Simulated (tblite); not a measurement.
**Run report: CH$_{7}$BrClGaN$_{2}$, frequency calculation**

CH$_{7}$BrClGaN$_{2}$, computed with GFN2-xTB harmonic vibrations, gas phase (tblite 0.8.0).

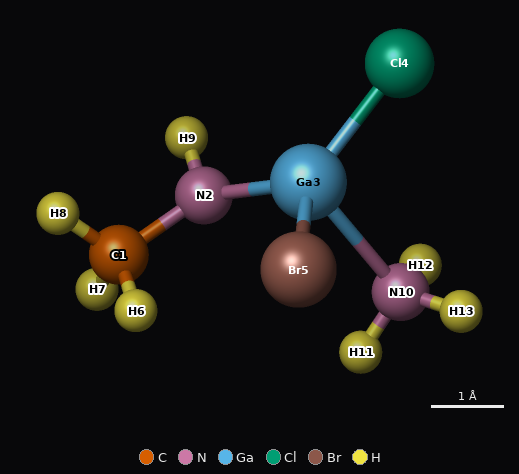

Fig. 1: The input geometry (ball-and-stick view, seen at a tilt; atoms are numbered from 1 in the order of the input). Sticks mark near contacts. Bond lengths as drawn: Br–Ga 2.29 Å, Cl–Ga 2.09 Å, C–H 1.09 to 1.10 Å, C–N 1.46 Å, Ga–N 1.86 to 2.27 Å and H–N 1.01 to 1.02 Å.

Results in brief

```csv
quantity,value
outcome,converged
total energy,−585.8663 eV
zero-point energy,55.9180 kcal/mol
hardware,"1 CPU thread, shared host"
peak memory,0.41 GiB
```

Input
```
{"job": {"kind": "ir", "xc": "GFN2-xTB", "basis": "xTB"}, "charge": 0, "multiplicity": 1}
C     -1.059583    -0.688507    -0.226544
N     -0.108348     0.399025    -0.458809
Ga     1.419970     0.760688     0.533205
Cl     2.302265     2.656868     0.525837
Br     1.792089    -0.677931     2.276947
H     -0.574242    -1.477716     0.351115
H     -1.381239    -1.112020    -1.183824
H     -1.950079    -0.362186     0.320332
H     -0.580542     1.193371    -0.876424
N      2.837234    -0.314149    -0.871448
H      2.446104    -1.229786    -1.090676
H      2.906356     0.215392    -1.738078
H      3.777112    -0.450463    -0.501024
```

The first line tells a small driver script what to run in tblite; the rest is the geometry in Å.

Run as:
```bash
OMP_NUM_THREADS=1 python <driver script> task.json out
```

Log
```
mode    cm-1     km/mol
  1      54.5      5.08
  2      62.1      2.04
  3      78.7      3.73
  4      88.8      7.83
  5      98.2      0.79
  6     106.2      3.37
  7     130.7     12.43
  8     144.5     19.86
  9     239.1     15.67
 10     251.3     13.61
 11     268.0      2.02
 12     370.3     16.13
 13     414.7     27.40
 14     429.5    163.24
 15     454.8    123.24
 16     549.3     44.37
 17    1030.4     53.59
 18    1075.7     38.55
 19    1107.8      8.85
 20    1218.0    289.33
 21    1310.2     26.39
 22    1422.6      1.23
 23    1477.3     34.29
 24    1481.5     41.03
 25    1481.9     11.61
 26    1500.5      6.07
 27    2913.9     52.44
 28    2935.8     76.45
 29    2977.2     26.57
 30    3347.3     58.68
 31    3357.2      9.10
 32    3361.0     14.37
 33    3376.4     10.95
ZPE 233.963  H(298)-E 267.277  G(298)-E 133.193 kJ/mol  S 449.72 J/(mol K)
```

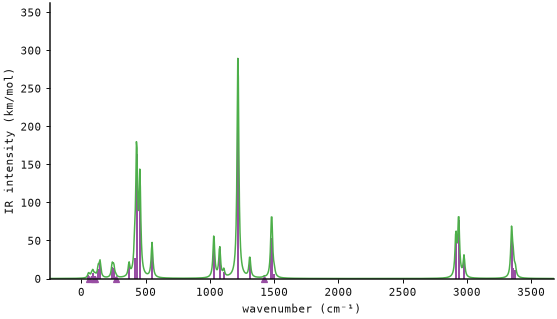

Fig. 2: Harmonic infrared spectrum, unscaled: sticks (degenerate modes added up, dark ones marked on the axis) with a Lorentzian envelope of 16 cm⁻¹ full width, scaled to the tallest stick. 33 modes from 54 to 3376 cm⁻¹, none imaginary. The strongest line is at 1218 cm⁻¹ (289 km/mol).

Time and hardware: the GFN2-xTB harmonic vibrations run behind this (13 atoms in its input) took 0.31 s of wall time on one thread of AMD EPYC 9R45. The machine was shared with other jobs.
